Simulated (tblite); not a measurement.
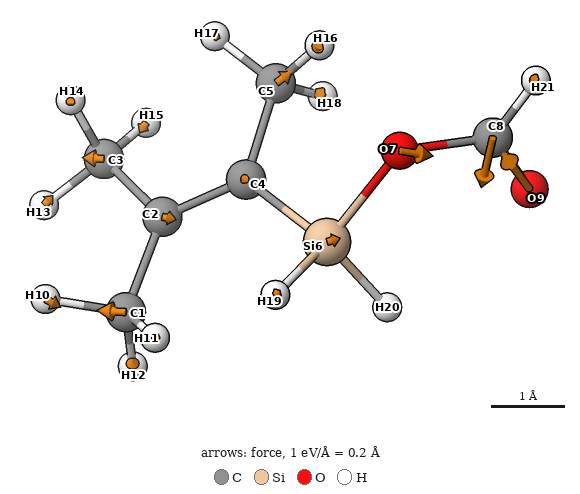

Starting geometry of C6H12O2Si with the computed forces as orange arrows. The picture is a ball-and-stick view, seen at a tilt.

Theory: tblite, GFN2-xTB geometry optimisation, gas phase. 

What follows when this structure is relaxed?

It isn't relaxed: the largest force vector, on O atoms, is 4.57 eV/Å. The final displacements have little in common with the starting forces (cosine between the two patterns 0.22). Over 108 geometry steps the energy falls by 0.950 eV. H19 moves most after the best rigid fit: 0.58 Å. Largest moves by element: H 0.58 Å, O 0.50 Å, C 0.17 Å, Si 0.13 Å. Among the contacts that change: O7–C8 1.385 → 1.304 Å, Si6–O7 1.753 → 1.678 Å, C8–O9 1.263 → 1.195 Å, C1–H10 1.143 → 1.090 Å. Bond angles that change, for instance: O7–Si6–H19 111.6° → 96.2°, O7–C8–H21 118.3° → 110.7°, C4–Si6–H20 107.2° → 113.7°. Among other motions, groups turn about Si6–O7 by about 30°, C4–C5 by about 20°.

Run time: the GFN2-xTB geometry optimisation behind this (21 atoms in its input) took 1.7 s of wall time on one thread of Arm Neoverse N1, with a peak memory of 0.18 GiB. The host was shared, so the time is rough.
